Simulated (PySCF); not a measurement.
**SiH4 (silane) at 6 levels**

We compute a comparison of 6 runs (HF/def2-SVP, CAM-B3LYP/STO-3G, M06-2X/STO-3G, B3LYP/6-31G*, MP2/6-31+G*, MP2/def2-SVP) of SiH4 (silane). 

The calculation is run with PySCF 2.14.0.

### Step 1. The structure to begin with

SiH4: 5 atoms, total charge 0, spin state singlet. SMILES: `[SiH4]`. The coordinates come from a PBE0-D4/def2-TZVP relaxation.

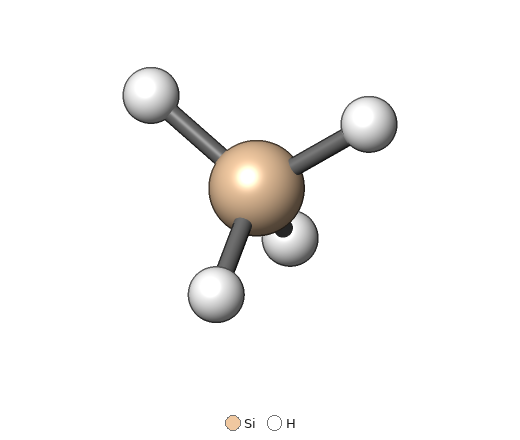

Viewed from a chosen angle; silicon light orange, hydrogen white.

### Step 2. Energy and forces at HF/def2-SVP (run 1)

run.py

```python
import pyscf.grad
from pyscf import gto

mol = gto.M(
    atom='''
Si     0.000000     0.000000    -0.000100
H      0.967600    -0.688400     0.890900
H     -1.331000     0.044900     0.656000
H     -0.105100    -0.740300    -1.282600
H      0.468500     1.383800    -0.264200
''',
    basis='def2-svp',
    spin=0,
    verbose=4,
    max_memory=1860,
    charge=0,
)

calc0 = mol.RHF()
calc0.conv_tol = 1e-10
calc0.kernel()
if not calc0.converged:
    calc0 = calc0.newton().run(calc0.mo_coeff, calc0.mo_occ)

e_tot = calc0.e_tot
print('Final energy', e_tot)
grad = calc0.Gradients().kernel()
calc0.analyze()
```

Started as:

```console
$ OMP_NUM_THREADS=1 python run.py
```

The program printed:

```text
PySCF version 2.14.0

[... 72 lines left out ...]
Two-electron Energy =                  132.840212815364168
[... 9 lines left out ...]
MO #6   energy= -0.730646174092058 occ= 2
[... 7 lines left out ...]
MO #14  energy= 0.357390112906911  occ= 0
[... 7 lines left out ...]
MO #22  energy= 0.710207083129191  occ= 0
[... 7 lines left out ...]
MO #30  energy= 1.91137665800553   occ= 0
[... 7 lines left out ...]
MO #38  energy= 2.48096001141704   occ= 0
[... 46 lines left out ...]
Dipole moment(X, Y, Z, Debye): -0.00000, -0.00002, -0.00066
```

Wall time 2.2 s (1 thread of Intel Xeon at 2.50GHz (Skylake/Cascade Lake), shared host); peak memory 0.12 GiB.

### Step 3. Energy and forces at CAM-B3LYP/STO-3G (run 2)

input.py

```python
# [SiH4]
import pyscf.grad
from pyscf import gto, dft

mol = gto.M(
    atom='''
Si       0.000000       0.000000      -0.000100
H        0.967600      -0.688400       0.890900
H       -1.331000       0.044900       0.656000
H       -0.105100      -0.740300      -1.282600
H        0.468500       1.383800      -0.264200
''',
    charge=0,
    max_memory=1860,
    spin=0,
    basis='sto-3g',
    verbose=4,
)

ks = dft.RKS(mol, xc='cam-b3lyp')
ks.conv_tol = 1e-10
ks.grids.level = 5
ks.kernel()
if not ks.converged:
    ks = ks.newton().run(ks.mo_coeff, ks.mo_occ)

etot = ks.e_tot
print('E(%s) = %.9f' % ('CAM-B3LYP', etot))
grad = ks.Gradients().kernel()
ks.analyze()
```

Started as:

```console
$ OMP_NUM_THREADS=1 python input.py
```

The program printed:

```text
PySCF version 2.14.0

[... 82 lines left out ...]
One-electron Energy =                 -442.794911974866920
[... 5 lines left out ...]
MO #1   energy= -65.4269182398912  occ= 2
[... 3 lines left out ...]
MO #5   energy= -3.45509758028947  occ= 2
[... 3 lines left out ...]
MO #9   energy= -0.34992631917795  occ= 2
[... 3 lines left out ...]
MO #13  energy= 0.404758354124414  occ= 0
[... 21 lines left out ...]
Dipole moment(X, Y, Z, Debye):  0.00001,  0.00003, -0.00054
```

Wall time 6 s (1 thread of Intel Xeon at 2.50GHz (Skylake/Cascade Lake), shared host); peak memory 0.23 GiB.

Runs 3 to 4 aren't shown in full; the table further down has their settings and results.

### Step 4. Energy and gradient at MP2/6-31+G(d) (spherical functions) (run 5)

calc.py

```python
# [SiH4]
from pyscf import gto, mp

system = gto.Mole()
system.atom = '''
Si     0.000000     0.000000    -0.000189
H      1.828499    -1.300887     1.683557
H     -2.515225     0.084849     1.239660
H     -0.198610    -1.398964    -2.423763
H      0.885337     2.615003    -0.499266
'''
system.basis = '6-31+g*'
system.max_memory = 1860
system.unit = 'bohr'
system.verbose = 4
system.build()

mf = system.RHF()
mf.conv_tol = 1e-10
mf.kernel()
if not mf.converged:
    mf = mf.newton().run(mf.mo_coeff, mf.mo_occ)

pt = mp.MP2(mf, frozen=5).run()
etot = pt.e_tot
print('Final energy', etot)
grad = pt.nuc_grad_method().kernel()
mf.analyze()
```

Started as:

```console
$ OMP_NUM_THREADS=1 python calc.py
```

The program printed:

```text
PySCF version 2.14.0

[... 72 lines left out ...]
Total Energy =                        -291.224985145440030
[... 8 lines left out ...]
MO #2   energy= -6.12506355994985  occ= 2
[... 6 lines left out ...]
MO #9   energy= -0.486628729674388 occ= 2
[... 6 lines left out ...]
MO #16  energy= 0.188321225145683  occ= 0
[... 6 lines left out ...]
MO #23  energy= 0.797775952123537  occ= 0
[... 6 lines left out ...]
MO #30  energy= 1.43247527662304   occ= 0
[... 38 lines left out ...]
Dipole moment(X, Y, Z, Debye): -0.00001, -0.00003, -0.00071
```

It took 2 s on 1 thread of Intel Xeon at 2.50GHz (Skylake/Cascade Lake), shared host; peak memory 0.14 GiB.

### Step 5. Energy and forces at MP2/def2-SVP (run 6)

geometry.xyz

```xyz
5
H4Si
Si     0.000000     0.000000    -0.000100
H      0.967600    -0.688400     0.890900
H     -1.331000     0.044900     0.656000
H     -0.105100    -0.740300    -1.282600
H      0.468500     1.383800    -0.264200
```

input.py

```python
import pyscf.grad
from pyscf import gto, scf, mp

system = gto.M(
    atom='geometry.xyz',
    basis='def2-svp',
    max_memory=1860,
    verbose=4,
)

hf = scf.RHF(system)
hf.conv_tol = 1e-10
hf.kernel()
if not hf.converged:
    hf = hf.newton().run(hf.mo_coeff, hf.mo_occ)

pt = mp.MP2(hf, frozen=5).run()
etot = pt.e_tot
print('Final energy', etot)
grad = pt.Gradients().kernel()
hf.analyze()
```

Started as:

```console
$ OMP_NUM_THREADS=1 python input.py
```

The program printed:

```text
PySCF version 2.14.0

[... 77 lines left out ...]
Two-electron Energy =                  132.840212815364168
[... 9 lines left out ...]
MO #6   energy= -0.730646174092058 occ= 2
[... 7 lines left out ...]
MO #14  energy= 0.357390112906911  occ= 0
[... 7 lines left out ...]
MO #22  energy= 0.710207083129191  occ= 0
[... 7 lines left out ...]
MO #30  energy= 1.91137665800553   occ= 0
[... 7 lines left out ...]
MO #38  energy= 2.48096001141704   occ= 0
[... 46 lines left out ...]
Dipole moment(X, Y, Z, Debye): -0.00000, -0.00002, -0.00066
```

It took 2.7 s on 1 thread of Intel Xeon at 2.50GHz (Skylake/Cascade Lake), shared host; peak memory 0.15 GiB.

### Step 6. All runs side by side

| run | level | integration grid | frozen core orbitals | energy (Eh) | dipole moment (D) of the reference | HOMO energy (eV) | LUMO energy (eV) | wall time |
| --- | --- | --- | --- | --- | --- | --- | --- | --- |
| 1 | HF/def2-SVP | – | – | -291.153911 | 0.00 | -13.24 | 4.82 | 2.2 s |
| 2 | CAM-B3LYP/STO-3G | 5 | – | -288.491572 | 0.00 | -9.52 | 10.12 | 6 s |
| 3 | M06-2X/STO-3G | 5 | – | -288.516153 | 0.00 | -9.38 | 9.77 | 5.7 s |
| 4 | B3LYP/6-31G* (spherical functions) | 5 | – | -291.881964 | 0.00 | -9.61 | 1.40 | 7.2 s |
| 5 | MP2/6-31+G* (spherical functions) | – | 5 | -291.307470 | 0.00 | -13.24 | 1.86 | 2 s |
| 6 | MP2/def2-SVP | – | 5 | -291.269471 | 0.00 | -13.24 | 4.82 | 2.7 s |

### Step 7. What came out

```
                                          quantity          value
                               run 6: total energy  -291.26947 Eh
       run 6: dipole moment (Hartree–Fock density)         0.00 D
        run 6: HOMO energy (Hartree–Fock orbitals)      -13.24 eV
        run 6: LUMO energy (Hartree–Fock orbitals)        4.82 eV
      run 6: HOMO–LUMO gap (Hartree–Fock orbitals)       18.06 eV
run 6: correlation energy (5 core orbitals frozen)     -115.6 mEh
                   run 6: largest force on an atom     0.077 eV/Å
```

In words: Over runs 1, 2, 3, 4 the HOMO–LUMO gap runs from 11.00 eV (B3LYP/6-31G*) to 19.64 eV (CAM-B3LYP/STO-3G). The two ends differ in method and basis. Totals of different functionals can't be ranked against each other. In runs 2, 3 the basis is minimal, so the values are rough. All runs together took 26 s, the longest 7.2 s.
